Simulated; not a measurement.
## Electronic structure of CHFGe (SMILES F[CH]=[Ge]) in real space

Input

```
crystal:
  periodic: [false, false, false]
  atoms:
    - symbol: C
      position_ang: [0.160936, 0.149811, 0.089333]
    - symbol: F
      position_ang: [1.037496, 0.609020, -0.805375]
    - symbol: Ge
      position_ang: [-0.726405, 0.979987, 1.452831]
    - symbol: H
      position_ang: [-0.043368, -0.930377, -0.046138]
basis:
  gaussian: {orbitals: def2-TZVPD}
output: {forces: true, orbitals: {seedname: orbitals}}
hamiltonian: {xc: {name: PBE0}}
```

Launched as:

```sh
dft run input.yaml --threads 1 --pin off --max-ram 2610MiB --events-out events.jsonl --progress --plain --runs-dir runs
```

Geometry: PBE0-D3(BJ)/def2-SVP.

Theory: isolated molecule in a Gaussian basis; Kohn-Sham density functional theory, functional PBE0.

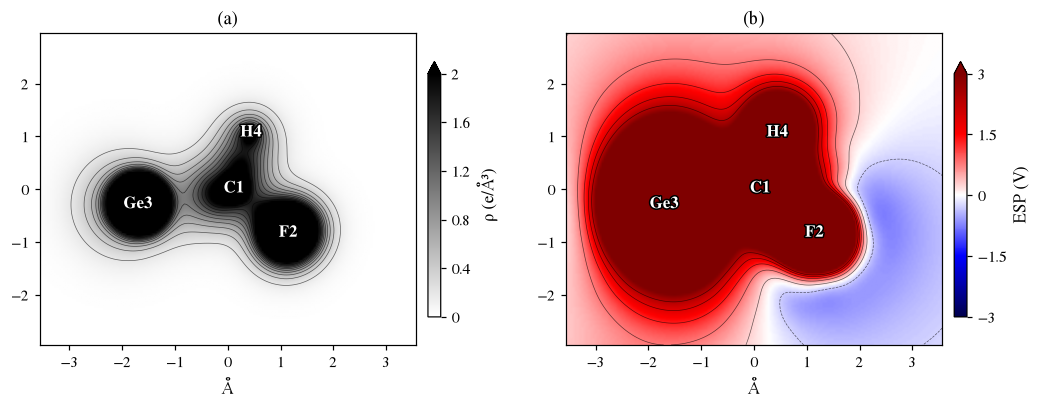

Figure 1. (a) electron density; (b) molecular electrostatic potential on the molecular plane.

> What does the map show?

- The section cuts through C, F, Ge and H sites.
- C–F (1.33 Å): ρ is about 2.3 e/Å³ halfway.
- C–Ge (1.83 Å): the density is about 1 e/Å³ at the midpoint.
- C–H (1.11 Å): the density is about 2 e/Å³ at the midpoint.
- In this plane, outside the dense part of the molecule, the potential is most negative (−0.8 V) near F2.

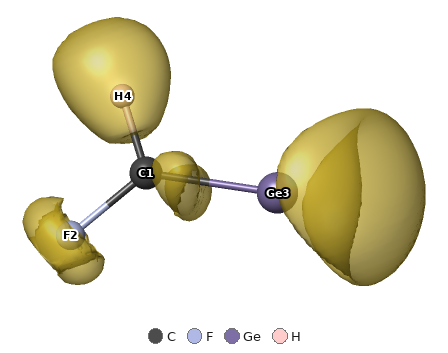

Figure 2. Isosurface of the ELF at 0.85 (yellow), seen across its widest extent. Core shells and regions of very low density are left out.

> Identify the bonds, lone pairs and shells in this picture.

At this value the surface marks out one region around a hydrogen nucleus, one lobe of the valence shell of C pointing towards Ge (polar bonds), one lobe on Ge, pointing away from the bonds (lone pairs) and one region wrapped around F (its valence shell). Along the contacts the grid gives the following. C–F (1.33 Å): the ELF peaks at about 0.85 between the atoms; a shared but strongly polarised pair. C–Ge (1.83 Å): the ELF peaks at about 0.90 in the valence shell of C, 0.7 Å from its nucleus, and is about 0.50 at the midpoint.

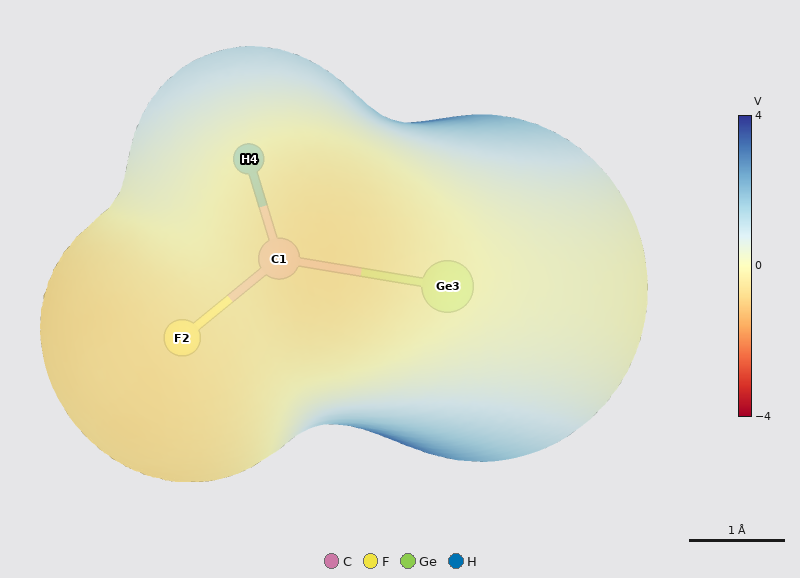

Figure 3. The molecular electrostatic potential painted on the density surface at 0.002 e/bohr³, seen across its widest extent; the colour scale runs from red (negative) to blue (positive).

> Which sites attract a positive test charge, and which a negative one?

A positive charge is drawn to the negative regions and a negative charge to the positive ones. The most negative region (about −0.7 V, or −16 kcal/mol for a unit charge) lies over F2, the most positive (about +3.0 V, or +69 kcal/mol for a unit charge) over Ge3.

> How polar is the molecule by this calculation?

Its dipole moment is 1.24 D.

The run behind this (4 atoms in its input) took 2.1 s (wall time) on one thread of Intel Xeon 6975P-C (Granite Rapids). The host was shared, so the time is rough. The program was a development build.
